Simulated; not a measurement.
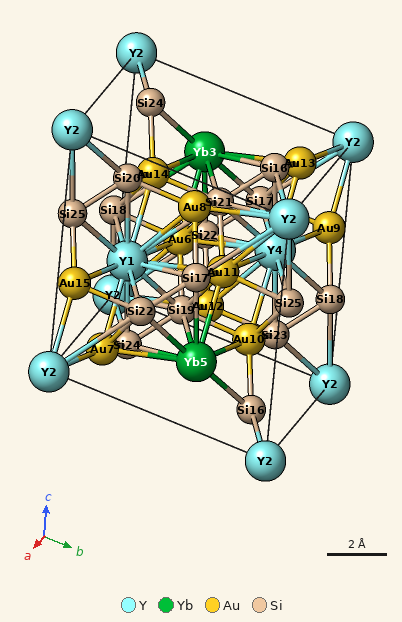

The input geometry (ball-and-stick view of the cell of the calculation, seen slightly off an axis; atoms are numbered from 1 in the order of the input).

# Single-point calculation, with input and output: Yb2Y3Au10Si10 (part 1 of 2)

System: Yb2Y3Au10Si10 (25 atoms in the cell).
Method: DFT PBEsol, scalar-relativistic, plane waves, PAW, spin-polarised.

It belongs to a series of runs on one base structure; here: search for the state of the open shells. Figures and captions count atoms from 1; the log counts them from 0 in places.

The input
```yaml
crystal:
  lattice:
    - [6.3383556669, -2.1127852223, 5.0515153702]
    - [-2.1127852223, -6.3383556669, -5.0515153702]
    - [2.1127852223, 6.3383556669, -5.0515153702]
  atoms:
    - { symbol: "Y", position: [0.5999237042, 0.1992717262, 0.4006991264] }
    - { symbol: "Y", position: [0.0040446218, 0.0008130846, -0.001995678] }
    - { symbol: Yb, position: [0.1992807577, 0.3951247602, 0.7968631573], spin: 1.0 }
    - { symbol: "Y", position: [0.3962671251, 0.8001621532, 0.6025752881] }
    - { symbol: Yb, position: [0.7991396258, 0.5994261278, 0.1950967735], spin: 1.0 }
    - { symbol: Au, position: [0.2979348409, 0.3470897768, 0.448532727] }
    - { symbol: Au, position: [0.6949835331, 0.1508383571, 0.0495089252] }
    - { symbol: Au, position: [0.8972967828, 0.5497735161, 0.8483779642] }
    - { symbol: Au, position: [0.0980583676, 0.9542288228, 0.6569092118] }
    - { symbol: Au, position: [0.49695759, 0.7467411858, 0.2457152631] }
    - { symbol: Au, position: [0.6997381753, 0.6528449782, 0.5553662165] }
    - { symbol: Au, position: [0.0978193096, 0.4486457881, 0.1466131428] }
    - { symbol: Au, position: [0.2982412868, 0.8478916039, 0.948935279] }
    - { symbol: Au, position: [0.5034259056, 0.2516673619, 0.7504731984] }
    - { symbol: Au, position: [0.9040130497, 0.051505875, 0.3509115751] }
    - { symbol: Si, position: [0.5977676401, 0.8129279235, 0.0121611987] }
    - { symbol: Si, position: [-0.003022819, 0.6120706117, 0.6103543217] }
    - { symbol: Si, position: [0.204727918, 0.0177057066, 0.4180334145] }
    - { symbol: Si, position: [0.4022017573, 0.4131215962, 0.2144251297] }
    - { symbol: Si, position: [0.7976933801, 0.215837686, 0.8118624842] }
    - { symbol: Si, position: [0.5919815058, 0.5812724183, 0.7825773807] }
    - { symbol: Si, position: [0.0010877872, 0.3823560236, 0.3868903278] }
    - { symbol: Si, position: [0.2009267888, 0.7853385652, 0.186082205] }
    - { symbol: Si, position: [0.4019701291, 0.1849206282, 0.9871620619] }
    - { symbol: Si, position: [0.7969351796, 0.9856400825, 0.5803635605] }
basis:
  ecutwfc: 420
kpoints:
  mp_grid: { grid: [1, 1, 1], shift: [0.0, 0.0, 0.0] }
hamiltonian:
  xc: pbesol
scf:
  occupations: { method: gaussian, width: 0.05 }
output:
  forces: true
  stress: true
  eigenvalues: true
  populations: true
  hubbard: { sites: [{ species: Yb, l: f }] }
magnetization:
  spin_polarized: true
```

Machine: 8 threads of Arm Neoverse V1, 24 GiB of memory available, shared host.

Run as:
```bash
dft run input.yaml --threads 8 --pin off --max-ram 14336MiB --backend cpu --events-out ev --progress --plain --runs-dir out
```

What the program printed
```
Warning: where an SCF of this run starts from atoms to list the orders of its open shells, Yb (sites 2, 4, from 0) starts with 0.44 μB on its 4f shell and 0.44 μB on its 5d shell, in the place of the 1.00 μB that the deck gives it: its open shells can hold no more by Hund's first rule. To start from spheres of the given moment, type scf.initial_density.shell_occupations: []
Yb: projections on atomic orbitals take those of the free atom [Kr 4d10] 4f14 5s2 5p6 5d0 6s2, of charge +0.00 (hamiltonian.pseudopotentials.projection_atoms); the dataset's partial waves leave at most 1.5e-4 of an orbital's norm unspanned inside its sphere
Engine: dft, aarch64-unknown-linux-gnu
Pseudopotentials: kind: paw
Pseudopotential: Y, paw, valence charge 11, recommended cutoff 420 eV (normal), Y.paw
Pseudopotential: Yb, paw, valence charge 24, recommended cutoff 420 eV (normal), Yb.paw
Pseudopotential: Au, paw, valence charge 19, recommended cutoff 420 eV (normal), Au.paw
Pseudopotential: Si, paw, valence charge 4, recommended cutoff 420 eV (normal), Si.paw
Functional definition: PBEsol
  exchange = pbesol_x
  correlation = pbesol_c
Crystal: 25 atoms, lattice volume = 450.985 Å³
Basis set: ecut = 420 eV, 8777 PW (Γ), exchange–correlation on 120×120×120 points (8 copies of the dense FFT grid, shifted against one another)
Bands: 188, of which v1, the nominal top of the filled ones, is band 156 counted from 1 (155 counted from 0)
Symmetry: 1 space group operations
Space group: P1 (ITA 1), of the structure as read, at distance tolerance 7.7e-5 Å
Magnetic group: BNS 1.1 (UNI 1), of the structure as read, at distance tolerance 7.7e-5 Å
k-points: 1
Non-local potential: Y, projectors of the file, l = 0: 3, l = 1: 2, l = 2: 2, l = 3: 1
Non-local potential: Yb, projectors of the file, l = 0: 3, l = 1: 2, l = 2: 2, l = 3: 3
Non-local potential: Au, projectors of the file, l = 0: 3, l = 1: 2, l = 2: 2, l = 3: 1
Non-local potential: Si, projectors of the file, l = 0: 2, l = 1: 2, l = 2: 2
PAW form: soft (Blöchl's): semilocal exchange-correlation on the pseudo side does not see the compensation charge
PAW frozen core: Y, regenerated for the run's functional, and the local potential with it (the file was generated under x = pbe(κ = 0.804, μ = 0.2195149727645171), c = pbe(β = 0.06672455060314922))
PAW frozen core: Yb, regenerated for the run's functional, and the local potential with it (the file was generated under x = pbe(κ = 0.804, μ = 0.2195149727645171), c = pbe(β = 0.06672455060314922))
PAW frozen core: Au, regenerated for the run's functional, and the local potential with it (the file was generated under x = pbe(κ = 0.804, μ = 0.2195149727645171), c = pbe(β = 0.06672455060314922))
PAW frozen core: Si, regenerated for the run's functional, and the local potential with it (the file was generated under x = pbe(κ = 0.804, μ = 0.2195149727645171), c = pbe(β = 0.06672455060314922))
PAW one-centre angular grid: Y, 590 points (default); XC on 64 Gauss nodes
PAW one-centre angular grid: Yb, 590 points (default); XC on 64 Gauss nodes
PAW one-centre angular grid: Au, 590 points (default); XC on 64 Gauss nodes
PAW one-centre angular grid: Si, 110 points (default); XC on 64 Gauss nodes
Initial density: superposition of atomic densities (chi_scale 0.1, normalization cell, long waves kept (reshape's long-wave potential 0.02 eV rms))
Starting moments: Σ|m| = 2 μB on 2 of 25 sites
Initial wavefunctions: pseudopotential atomic-orbital guess
Functional: x = pbesol(κ = 0.804, μ = 0.12345679012345678), c = pbesol(β = 0.046)
SCF iter   1: F=—  HF=-175099.453420 eV  |F-HF|=—  |Δ(HF+E_count)|=         —  Δρ=1.19e-1 (↑1.15e-1 ↓1.19e-1)  dr2=6.44e2  dr2_m=8.56e-1  M=0.261 μB ∫|m|=0.414 μB  β_m=0.30  ethr=3.10e-3  ⟨swp⟩=5.0  Hψ=1599  notcnv=0  defer=4
Mixer restart at iter 1: flushing history
preconditioner: auto → Resta (q_TF=auto, 2.564 Å⁻¹)  ε∞=20.2  [insulator: Δε(μ)=0.091 eV  Ē_g=5.517 eV  σ=0.050 eV  W_gap=0.56  n_scr=136 (ndim 8)  ℏωp=24.2 eV  f_vac=0.000  D(μ)=34.22/eV (n_scr^D=384)  ε∞_Penn≈20.2]
spin=Collinear: Resta preconditioning applied to the charge; magnetization (m = ρ↑ − ρ↓) channel mixes plain (no charge-response kernel on spin).
SCF iter   2: F=—  HF=-175040.605185 eV  |F-HF|=—  |Δ(HF+E_count)|=    5.88e1  Δρ=3.02e-2 (↑2.65e-2 ↓3.02e-2)  dr2=3.38e1  dr2_m=3.80e-1  M=0.499 μB ∫|m|=0.515 μB  β_m=0.33  ethr=3.10e-3  ⟨swp⟩=5.0  Hψ=868  notcnv=0  defer=50
preconditioner: auto → Kerker (q_TF=auto, 2.564 Å⁻¹)  [metal: Δε(μ)=0.036 eV  Ē_g=9.400 eV  σ=0.050 eV  W_gap=0.35  n_scr=136 (ndim 8)  ℏωp=26.0 eV  f_vac=0.000  D(μ)=53.17/eV (n_scr^D=754)]
spin=Collinear: Kerker preconditioning applied to the charge; magnetization (m = ρ↑ − ρ↓) channel mixes plain (no charge-response kernel on spin).
SCF iter   3: F=—  HF=-175035.870236 eV  |F-HF|=—  |Δ(HF+E_count)|=    4.73e0  Δρ=1.82e-2 (↑1.39e-2 ↓1.82e-2)  dr2=8.73e0  dr2_m=1.80e-1  M=0.312 μB ∫|m|=0.330 μB  β_m=0.51  ethr=3.10e-3  ⟨swp⟩=5.0  Hψ=789  notcnv=0  defer=43
SCF iter   4: F=—  HF=-175034.553491 eV  |F-HF|=—  |Δ(HF+E_count)|=    1.32e0  Δρ=7.88e-3 (↑7.88e-3 ↓6.70e-3)  dr2=8.62e-1  dr2_m=3.33e-3  M=0.320 μB ∫|m|=0.330 μB  β_m=0.46  ethr=2.81e-3  ⟨swp⟩=4.5  Hψ=697  notcnv=0  defer=43
SCF iter   5: F=—  HF=-175034.288964 eV  |F-HF|=—  |Δ(HF+E_count)|=   2.65e-1  Δρ=3.71e-3 (↑3.71e-3 ↓3.32e-3)  dr2=3.17e-1  dr2_m=9.62e-4  M=0.342 μB ∫|m|=0.350 μB  β_m=0.45  ethr=2.77e-4  ⟨swp⟩=4.5  Hψ=834  notcnv=0  defer=44
SCF iter   6: F=—  HF=-175034.184277 eV  |F-HF|=—  |Δ(HF+E_count)|=   1.05e-1  Δρ=2.42e-3 (↑1.91e-3 ↓2.42e-3)  dr2=9.25e-2  dr2_m=8.93e-4  M=0.373 μB ∫|m|=0.380 μB  β_m=0.72  ethr=1.02e-4  ⟨swp⟩=4.0  Hψ=744  notcnv=0  defer=44
SCF iter   7: F=—  HF=-175034.196619 eV  |F-HF|=—  |Δ(HF+E_count)|=   1.23e-2  Δρ=8.77e-4 (↑6.13e-4 ↓8.77e-4)  dr2=2.42e-2  dr2_m=3.09e-4  M=0.479 μB ∫|m|=0.488 μB  β_m=0.78  ethr=2.98e-5  ⟨swp⟩=3.0  Hψ=673  notcnv=0  defer=44
SCF iter   8: F=—  HF=-175034.199534 eV  |F-HF|=—  |Δ(HF+E_count)|=   2.92e-3  Δρ=6.82e-4 (↑3.91e-4 ↓6.82e-4)  dr2=1.15e-2  dr2_m=2.94e-4  M=0.582 μB ∫|m|=0.591 μB  β_m=0.88  ethr=7.80e-6  ⟨swp⟩=2.0  Hψ=741  notcnv=0  defer=44
SCF iter   9: F=—  HF=-175034.200687 eV  |F-HF|=—  |Δ(HF+E_count)|=   1.15e-3  Δρ=4.53e-4 (↑4.53e-4 ↓4.45e-4)  dr2=3.40e-3  dr2_m=2.71e-4  M=0.732 μB ∫|m|=0.743 μB  β_m=0.76  ethr=3.70e-6  ⟨swp⟩=2.0  Hψ=618  notcnv=0  defer=44
SCF iter  10: F=—  HF=-175034.200568 eV  |F-HF|=—  |Δ(HF+E_count)|=   1.19e-4  Δρ=4.72e-4 (↑3.67e-4 ↓4.72e-4)  dr2=1.69e-3  dr2_m=2.61e-4  M=0.841 μB ∫|m|=0.854 μB  β_m=0.59  ethr=1.09e-6  ⟨swp⟩=3.0  Hψ=790  notcnv=0  defer=44
SCF iter  11: F=—  HF=-175034.199795 eV  |F-HF|=—  |Δ(HF+E_count)|=   7.73e-4  Δρ=2.96e-4 (↑2.96e-4 ↓2.19e-4)  dr2=3.94e-4  dr2_m=2.10e-4  M=0.945 μB ∫|m|=0.960 μB  β_m=0.80  ethr=5.45e-7  ⟨swp⟩=3.0  Hψ=678  notcnv=0  defer=44
SCF iter  12: F=—  HF=-175034.200594 eV  |F-HF|=—  |Δ(HF+E_count)|=   7.99e-4  Δρ=2.23e-4 (↑2.23e-4 ↓1.76e-4)  dr2=3.10e-4  dr2_m=1.32e-4  M=1.130 μB ∫|m|=1.148 μB  β_m=0.76  ethr=1.27e-7  ⟨swp⟩=2.5  Hψ=610  notcnv=0  defer=44
SCF iter  13: F=—  HF=-175034.201156 eV  |F-HF|=—  |Δ(HF+E_count)|=   5.62e-4  Δρ=9.61e-5 (↑7.25e-5 ↓9.61e-5)  dr2=8.74e-5  dr2_m=2.00e-5  M=1.399 μB ∫|m|=1.423 μB  β_m=0.95  ethr=9.95e-8  ⟨swp⟩=3.5  Hψ=812  notcnv=0  defer=44
SCF iter  14: F=—  HF=-175034.201166 eV  |F-HF|=—  |Δ(HF+E_count)|=   1.00e-5  Δρ=6.68e-5 (↑6.68e-5 ↓6.62e-5)  dr2=1.34e-5  dr2_m=1.61e-5  M=1.391 μB ∫|m|=1.416 μB  β_m=0.97  ethr=2.81e-8  ⟨swp⟩=2.0  Hψ=659  notcnv=0  defer=44
SCF iter  15: F=—  HF=-175034.201217 eV  |F-HF|=—  |Δ(HF+E_count)|=   5.09e-5  Δρ=3.84e-5 (↑3.84e-5 ↓3.51e-5)  dr2=2.21e-5  dr2_m=1.73e-6  M=1.484 μB ∫|m|=1.512 μB  β_m=0.99  ethr=4.30e-9  ⟨swp⟩=3.5  Hψ=998  notcnv=0  defer=44
SCF iter  16: F=—  HF=-175034.201228 eV  |F-HF|=—  |Δ(HF+E_count)|=   1.12e-5  Δρ=1.21e-5 (↑1.21e-5 ↓1.19e-5)  dr2=2.37e-6  dr2_m=8.68e-8  M=1.477 μB ∫|m|=1.503 μB  β_m=0.95  ethr=4.30e-9  ⟨swp⟩=3.0  Hψ=677  notcnv=0  defer=44
SCF iter  17: F=—  HF=-175034.201228 eV  |F-HF|=—  |Δ(HF+E_count)|=   1.20e-7  Δρ=1.18e-5 (↑9.89e-6 ↓1.18e-5)  dr2=2.28e-6  dr2_m=6.66e-8  M=1.477 μB ∫|m|=1.504 μB  β_m=0.95  ethr=7.62e-10  ⟨swp⟩=3.0  Hψ=705  notcnv=0  defer=44
SCF iter  18: F=—  HF=-175034.201227 eV  |F-HF|=—  |Δ(HF+E_count)|=   9.51e-7  Δρ=6.03e-6 (↑6.03e-6 ↓5.29e-6)  dr2=4.40e-7  dr2_m=4.75e-8  M=1.478 μB ∫|m|=1.505 μB  β_m=0.97  ethr=7.32e-10  ⟨swp⟩=3.0  Hψ=656  notcnv=0  defer=44
SCF iter  19: F=—  HF=-175034.201227 eV  |F-HF|=—  |Δ(HF+E_count)|=   3.48e-7  Δρ=3.98e-6 (↑3.84e-6 ↓3.98e-6)  dr2=8.69e-8  dr2_m=4.52e-8  M=1.484 μB ∫|m|=1.511 μB  β_m=0.92  ethr=1.41e-10  ⟨swp⟩=3.0  Hψ=715  notcnv=0  defer=44
SCF iter  20: F=—  HF=-175034.201227 eV  |F-HF|=—  |Δ(HF+E_count)|=   4.48e-9  Δρ=2.43e-6 (↑2.12e-6 ↓2.43e-6)  dr2=6.67e-8  dr2_m=8.04e-9  M=1.483 μB ∫|m|=1.510 μB  β_m=0.78  ethr=2.79e-11  ⟨swp⟩=3.0  Hψ=915  notcnv=0  defer=44
SCF iter  21: F=—  HF=-175034.201227 eV  |F-HF|=—  |Δ(HF+E_count)|=   4.13e-9  Δρ=1.13e-6 (↑6.32e-7 ↓1.13e-6)  dr2=9.82e-9  dr2_m=2.08e-9  M=1.482 μB ∫|m|=1.509 μB  β_m=0.86  ethr=2.14e-11  ⟨swp⟩=3.0  Hψ=611  notcnv=0  defer=44
iter 22 did not close the SCF: its close was put off for a magnetic moment that had not settled (scf_convergence_deferred on its scf_iter line)
SCF iter  22: F=-175034.201227 eV  HF=-175034.201227 eV  |F-HF|=1.09e-7  |Δ(HF+E_count)|=   8.38e-9  Δρ=2.38e-6 (↑1.73e-6 ↓2.38e-6)  dr2=8.48e-8  dr2_m=1.03e-9  M=1.482 μB ∫|m|=1.509 μB  β_m=0.93  ethr=3.16e-12  ⟨swp⟩=13.0  Hψ=2475  notcnv=0
SCF iter  23: F=-175034.201227 eV  HF=-175034.201227 eV  |F-HF|=1.55e-8  |Δ(HF+E_count)|=   2.42e-9  Δρ=9.36e-7 (↑6.03e-7 ↓9.36e-7)  dr2=1.12e-8  dr2_m=3.05e-10  M=1.482 μB ∫|m|=1.509 μB  ethr=3.16e-12  ⟨swp⟩=2.0  Hψ=1299  notcnv=0
SCF 1 converged in 23 iterations: F = -175034.201227 eV  dr2 = 1.12e-8
  greatest PAW one-centre occupation: 1.001 electrons in one spin orbital (limit 2), on the Au atom at site 11 (counted from 0), in its partial waves of l = 0
```

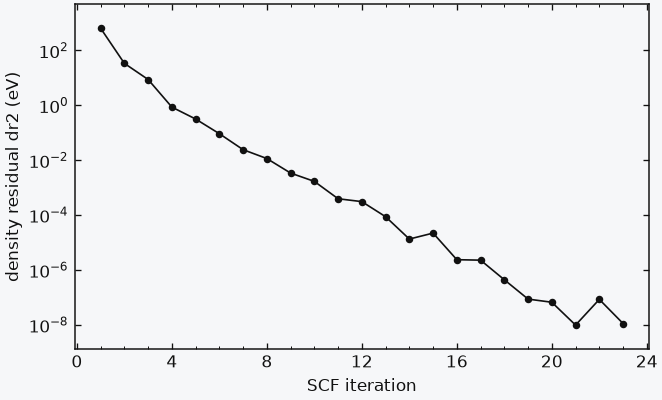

Convergence of the self-consistent field: density residual dr2 against the SCF iteration. The residual comes down, with one marked jump up, by a factor of about 9, at step 22.

```
SCF converged after 23 iterations
Magnetization: 1.4821 μB (156.2411 up, 154.7589 down)
Absolute magnetization: 1.5119 μB (∫|ρ↑−ρ↓|, with the PAW one-centre terms)
Spin contamination: 0.0023 ħ² per cell (⟨S²⟩ above its minimum at these occupations)
Per-site moments (μB) at R_I (Å): [(0.05189286329838414, 1.3043591542732234), (0.02878033143691283, 1.307874700575894), (0.03987495133467405, 1.2993215938030345), (0.046041871837940944, 1.3078933199812321), (0.08564756369254015, 1.3130772960258288), (0.04040762202676577, 1.026304087014204), (0.04358469488228232, 1.0134579433773732), (0.03068525704396621, 1.032361823552837), (0.024843261140567365, 1.0304289779588427), (0.03995865489130921, 1.0330892889443686), (0.04570604658080001, 1.0331982577921877), (0.023872176780914942, 1.03617074408079), (0.04260840032376738, 1.0364243841823984), (0.03810800741703324, 1.021284995491595), (0.03044856218697662, 1.023698638674981), (0.02653643895999572, 0.949201758741907), (0.028686851919479953, 0.9530994223254274), (0.029502436608213074, 0.959660667583578), (0.0265831157971589, 0.9485943069805541), (0.01785956824696707, 0.9604892487386356), (0.02441493592800335, 0.949201758741907), (0.027586546276393523, 0.9530994223254274), (0.02801974627004402, 0.959660667583578), (0.02545924750266301, 0.9485943069805541), (0.018810593666063642, 0.9604892487386356)]
Free energy (F): -175034.201227 eV
Harris-Foulkes:  -175034.201227 eV  (|F-HF|=1.55e-8)
Internal energy: -175034.156576 eV  (E = F + TS)
```

Cost: the PBEsol single point behind this (25 atoms in its input) took 8.9 s of wall time on 8 threads of Arm Neoverse V1. The machine was shared with other jobs. The program was a development build.
